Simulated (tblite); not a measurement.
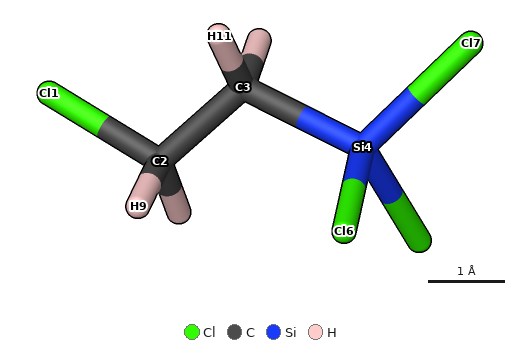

**Figure 1.** The structure as given in the input (stick view, seen at a tilt; atoms are numbered from 1 in the order of the input). Bond lengths as drawn: Cl–Si 2.02 to 2.04 Å, C–C 1.51 Å, C–Cl 1.80 Å, C–H 1.09 to 1.10 Å and C–Si 1.86 Å.

C₂H₄Cl₄Si: geometry relaxation

The run: geometry relaxation of C₂H₄Cl₄Si (trichloro(2-chloroethyl)silane), SMILES ClCC[Si](Cl)(Cl)Cl. Method and program: GFN2-xTB geometry optimisation, gas phase (tblite 0.8.0).

The input
```
{"job": {"xc": "GFN2-xTB", "basis": "xTB", "kind": "relax"}, "charge": 0, "multiplicity": 1}
Cl     2.953400    -0.388500     0.203400
C      1.328600     0.366100     0.321200
C      0.285400    -0.585600    -0.222600
Si    -1.449000     0.072200    -0.167200
Cl    -1.657900     1.792400    -1.210900
Cl    -2.043000     0.468000     1.748200
Cl    -2.789500    -1.261900    -0.928300
H      1.376300     1.311100    -0.216600
H      1.168400     0.584700     1.389700
H      0.517900    -0.822500    -1.263700
H      0.314900    -1.533200     0.320700
```

The first line tells a small driver script what to run in tblite; the rest is the geometry in Å.

Command:
```bash
OMP_NUM_THREADS=1 python <driver script> task.json out
```

The program's output
```
step      E/eV     max force
  0    -717.60214    1.722
  1    -717.64308    0.774
  2    -717.65691    0.263
  3    -717.66156    0.196
  4    -717.66461    0.142
  5    -717.66641    0.097
  6    -717.66708    0.051
  7    -717.66735    0.039
  8    -717.66735    0.039
  9    -717.66748    0.032
 10    -717.66790    0.046
 11    -717.66805    0.050
 12    -717.66840    0.039
 13    -717.66856    0.035
 14    -717.66873    0.049
 15    -717.66888    0.039
 16    -717.66899    0.024
 17    -717.66904    0.014
 18    -717.66906    0.019
 19    -717.66909    0.021
 20    -717.66914    0.022
 21    -717.66918    0.017
 22    -717.66921    0.016
 23    -717.66925    0.016
 24    -717.66929    0.022
 25    -717.66934    0.018
 26    -717.66937    0.015
 27    -717.66939    0.015
 28    -717.66942    0.014
 29    -717.66943    0.013
 30    -717.66944    0.007
 31    -717.66945    0.008
 32    -717.66945    0.009
 33    -717.66946    0.011
 34    -717.66947    0.008
 35    -717.66948    0.005
 36    -717.66948    0.006
 37    -717.66948    0.008
 38    -717.66949    0.006
 39    -717.66949    0.002
```

Trajectory as extended XYZ (Å, eV, eV/Å), 12 frames, from step=0 to step=39
```
11
Properties=species:S:1:pos:R:3:forces:R:3 step=0 energy=-717.60214
Cl    2.9534   -0.3885    0.2034   -0.0750   0.0880  -0.0080
C     1.3286    0.3661    0.3212    0.2180   0.0280   0.5730
C     0.2854   -0.5856   -0.2226    0.5790  -0.4030  -0.2510
Si   -1.4490    0.0722   -0.1672   -1.6230   0.5100   0.2640
Cl   -1.6579    1.7924   -1.2109    0.1180  -0.0180  -0.0190
Cl   -2.0430    0.4680    1.7482    0.1740  -0.0710  -0.1920
Cl   -2.7895   -1.2619   -0.9283    0.2510   0.0720   0.0560
H     1.3763    1.3111   -0.2166   -0.0340  -0.0730  -0.1380
H     1.1684    0.5847    1.3897    0.0200  -0.1340  -0.3290
H     0.5179   -0.8225   -1.2637    0.1800  -0.0370   0.0090
H     0.3149   -1.5332    0.3207    0.1920   0.0390   0.0350
11
Properties=species:S:1:pos:R:3:forces:R:3 step=3 energy=-717.66156
Cl    2.9531   -0.3839    0.2041    0.0440   0.0280   0.0120
C     1.3356    0.3643    0.3310   -0.0980  -0.0560  -0.0570
C     0.2891   -0.5900   -0.2276   -0.1890   0.0500  -0.0100
Si   -1.5028    0.0886   -0.1568    0.0370   0.0160  -0.0090
Cl   -1.6521    1.7960   -1.2146    0.0480   0.0960  -0.0670
Cl   -2.0361    0.4659    1.7460    0.0140   0.0200   0.1560
Cl   -2.7807   -1.2627   -0.9279   -0.0090  -0.1000  -0.0490
H     1.3745    1.3038   -0.2216   -0.0100  -0.0750  -0.0440
H     1.1677    0.5792    1.3850   -0.0110  -0.0490   0.0330
H     0.5304   -0.8251   -1.2669    0.0830   0.0090   0.0500
H     0.3266   -1.5335    0.3232    0.0900   0.0600  -0.0170
11
Properties=species:S:1:pos:R:3:forces:R:3 step=7 energy=-717.66735
Cl    2.9542   -0.3799    0.2054   -0.0380   0.0080   0.0000
C     1.3274    0.3602    0.3293    0.0080   0.0130   0.0060
C     0.2780   -0.5875   -0.2292    0.0260  -0.0020   0.0070
Si   -1.5108    0.0942   -0.1557   -0.0010   0.0050   0.0060
Cl   -1.6451    1.8052   -1.2209    0.0290  -0.0060   0.0090
Cl   -2.0320    0.4674    1.7601    0.0320   0.0000  -0.0070
Cl   -2.7784   -1.2722   -0.9323    0.0350  -0.0010   0.0030
H     1.3721    1.2947   -0.2277   -0.0260  -0.0020  -0.0220
H     1.1656    0.5720    1.3854   -0.0280  -0.0170  -0.0010
H     0.5390   -0.8238   -1.2625   -0.0150   0.0130  -0.0120
H     0.3354   -1.5277    0.3222   -0.0240  -0.0110   0.0110
11
Properties=species:S:1:pos:R:3:forces:R:3 step=10 energy=-717.66790
Cl    2.9507   -0.3791    0.2054    0.0200  -0.0020   0.0010
C     1.3277    0.3614    0.3297   -0.0390  -0.0100  -0.0100
C     0.2799   -0.5878   -0.2286   -0.0450  -0.0070  -0.0090
Si   -1.5102    0.0946   -0.1551    0.0370  -0.0040  -0.0010
Cl   -1.6418    1.8047   -1.2200    0.0250   0.0090  -0.0010
Cl   -2.0284    0.4675    1.7597    0.0210   0.0050   0.0190
Cl   -2.7745   -1.2725   -0.9320    0.0180  -0.0130  -0.0040
H     1.3692    1.2946   -0.2301   -0.0180   0.0020  -0.0020
H     1.1625    0.5704    1.3855   -0.0160   0.0060   0.0040
H     0.5374   -0.8225   -1.2636   -0.0020   0.0040   0.0100
H     0.3330   -1.5288    0.3232   -0.0010   0.0090  -0.0070
11
Properties=species:S:1:pos:R:3:forces:R:3 step=14 energy=-717.66873
Cl    2.9472   -0.3772    0.2060   -0.0080   0.0190   0.0060
C     1.3210    0.3614    0.3288    0.0140  -0.0090   0.0030
C     0.2766   -0.5896   -0.2292    0.0100  -0.0030  -0.0040
Si   -1.5057    0.0956   -0.1540   -0.0470   0.0140   0.0030
Cl   -1.6299    1.8061   -1.2185    0.0120   0.0120  -0.0010
Cl   -2.0168    0.4690    1.7630    0.0100   0.0060   0.0100
Cl   -2.7636   -1.2758   -0.9325   -0.0030  -0.0070  -0.0030
H     1.3599    1.2938   -0.2335   -0.0060  -0.0100   0.0200
H     1.1536    0.5692    1.3849   -0.0010   0.0150  -0.0140
H     0.5344   -0.8204   -1.2642    0.0060  -0.0240  -0.0090
H     0.3289   -1.5295    0.3233    0.0120  -0.0130  -0.0110
11
Properties=species:S:1:pos:R:3:forces:R:3 step=17 energy=-717.66904
Cl    2.9463   -0.3744    0.2071   -0.0050   0.0110   0.0060
C     1.3189    0.3600    0.3285    0.0060   0.0070   0.0020
C     0.2750   -0.5909   -0.2304    0.0080  -0.0060  -0.0010
Si   -1.5082    0.0972   -0.1534    0.0070  -0.0060  -0.0010
Cl   -1.6241    1.8084   -1.2183    0.0020   0.0030   0.0050
Cl   -2.0115    0.4704    1.7659    0.0030   0.0050  -0.0030
Cl   -2.7605   -1.2781   -0.9332   -0.0130   0.0030   0.0010
H     1.3559    1.2927   -0.2321    0.0010   0.0090  -0.0060
H     1.1503    0.5710    1.3834   -0.0030  -0.0030   0.0060
H     0.5342   -0.8228   -1.2650   -0.0040  -0.0110  -0.0050
H     0.3291   -1.5309    0.3216   -0.0010  -0.0130  -0.0050
11
Properties=species:S:1:pos:R:3:forces:R:3 step=21 energy=-717.66918
Cl    2.9458   -0.3702    0.2092    0.0140   0.0040   0.0040
C     1.3181    0.3609    0.3285   -0.0140  -0.0070  -0.0060
C     0.2760   -0.5930   -0.2311   -0.0060  -0.0010  -0.0020
Si   -1.5073    0.0963   -0.1536    0.0040  -0.0030  -0.0040
Cl   -1.6210    1.8099   -1.2165    0.0010  -0.0100   0.0080
Cl   -2.0082    0.4723    1.7663    0.0020   0.0000  -0.0090
Cl   -2.7624   -1.2776   -0.9331   -0.0040   0.0140   0.0060
H     1.3540    1.2939   -0.2327   -0.0060  -0.0080   0.0040
H     1.1479    0.5711    1.3838   -0.0050  -0.0010  -0.0090
H     0.5334   -0.8266   -1.2661    0.0060   0.0060   0.0050
H     0.3292   -1.5344    0.3194    0.0070   0.0080   0.0020
11
Properties=species:S:1:pos:R:3:forces:R:3 step=24 energy=-717.66929
Cl    2.9473   -0.3654    0.2119   -0.0090   0.0060   0.0010
C     1.3156    0.3605    0.3278    0.0210  -0.0060   0.0020
C     0.2760   -0.5953   -0.2323    0.0080  -0.0010  -0.0010
Si   -1.5057    0.0948   -0.1542   -0.0120   0.0030   0.0040
Cl   -1.6177    1.8099   -1.2137    0.0020  -0.0010  -0.0030
Cl   -2.0047    0.4741    1.7653    0.0010  -0.0030   0.0000
Cl   -2.7653   -1.2750   -0.9321   -0.0080   0.0060   0.0020
H     1.3512    1.2940   -0.2326   -0.0100  -0.0090  -0.0020
H     1.1446    0.5710    1.3828   -0.0090  -0.0040  -0.0060
H     0.5337   -0.8294   -1.2667    0.0110   0.0080  -0.0080
H     0.3304   -1.5365    0.3178    0.0050   0.0010   0.0130
11
Properties=species:S:1:pos:R:3:forces:R:3 step=28 energy=-717.66942
Cl    2.9483   -0.3601    0.2146    0.0050  -0.0050  -0.0010
C     1.3152    0.3595    0.3273   -0.0130   0.0050   0.0010
C     0.2774   -0.5979   -0.2336   -0.0010  -0.0010   0.0000
Si   -1.5050    0.0934   -0.1545    0.0070   0.0000  -0.0010
Cl   -1.6145    1.8099   -1.2118    0.0020   0.0030  -0.0090
Cl   -2.0013    0.4751    1.7647    0.0000  -0.0050   0.0100
Cl   -2.7705   -1.2712   -0.9307   -0.0070   0.0000  -0.0010
H     1.3469    1.2926   -0.2335    0.0000   0.0020  -0.0050
H     1.1398    0.5699    1.3813    0.0000   0.0000   0.0060
H     0.5362   -0.8305   -1.2683    0.0040   0.0000   0.0040
H     0.3328   -1.5381    0.3184    0.0020   0.0010  -0.0030
11
Properties=species:S:1:pos:R:3:forces:R:3 step=31 energy=-717.66945
Cl    2.9486   -0.3591    0.2152   -0.0060   0.0010   0.0000
C     1.3143    0.3598    0.3274    0.0010   0.0010   0.0010
C     0.2777   -0.5986   -0.2339   -0.0020   0.0020   0.0010
Si   -1.5046    0.0932   -0.1545   -0.0040   0.0010   0.0000
Cl   -1.6133    1.8101   -1.2125    0.0030  -0.0070  -0.0020
Cl   -2.0003    0.4747    1.7658    0.0040  -0.0060  -0.0030
Cl   -2.7724   -1.2702   -0.9305    0.0010   0.0060   0.0030
H     1.3457    1.2924   -0.2343    0.0010   0.0010   0.0020
H     1.1386    0.5696    1.3816    0.0020   0.0020  -0.0010
H     0.5374   -0.8307   -1.2684    0.0010  -0.0010   0.0030
H     0.3336   -1.5385    0.3183    0.0000  -0.0010  -0.0030
11
Properties=species:S:1:pos:R:3:forces:R:3 step=35 energy=-717.66948
Cl    2.9477   -0.3580    0.2157    0.0010  -0.0010   0.0000
C     1.3134    0.3603    0.3275    0.0020  -0.0010   0.0000
C     0.2776   -0.5988   -0.2339    0.0020  -0.0010  -0.0010
Si   -1.5046    0.0931   -0.1546    0.0030  -0.0030   0.0000
Cl   -1.6112    1.8089   -1.2139    0.0020   0.0000  -0.0020
Cl   -1.9983    0.4726    1.7663    0.0020  -0.0020   0.0010
Cl   -2.7750   -1.2676   -0.9295   -0.0040  -0.0020  -0.0010
H     1.3446    1.2926   -0.2347   -0.0010   0.0020   0.0050
H     1.1376    0.5700    1.3817    0.0000   0.0050  -0.0010
H     0.5390   -0.8312   -1.2679   -0.0040   0.0020  -0.0030
H     0.3346   -1.5392    0.3175   -0.0030   0.0010   0.0030
11
Properties=species:S:1:pos:R:3:forces:R:3 step=39 energy=-717.66949
Cl    2.9475   -0.3579    0.2159    0.0020   0.0000   0.0010
C     1.3134    0.3604    0.3276   -0.0010   0.0010   0.0000
C     0.2778   -0.5990   -0.2340   -0.0010   0.0010   0.0000
Si   -1.5043    0.0926   -0.1548   -0.0020  -0.0010  -0.0010
Cl   -1.6100    1.8082   -1.2148    0.0010  -0.0010   0.0010
Cl   -1.9970    0.4713    1.7665    0.0010   0.0000   0.0000
Cl   -2.7766   -1.2667   -0.9294    0.0000   0.0000   0.0000
H     1.3442    1.2930   -0.2340    0.0010   0.0000  -0.0010
H     1.1373    0.5711    1.3816    0.0000  -0.0010   0.0010
H     0.5388   -0.8310   -1.2682   -0.0010   0.0000   0.0000
H     0.3343   -1.5393    0.3177    0.0000   0.0010   0.0000
```

Results in brief

| quantity | value |
| --- | --- |
| outcome | converged |
| total energy | −717.6695 eV |
| hardware | 1 CPU thread, shared host |
| wall time | 0.73 s |
| peak memory | 0.18 GiB |

Hardware: one thread of Intel Xeon at 2.7 GHz. The machine was shared with other jobs.
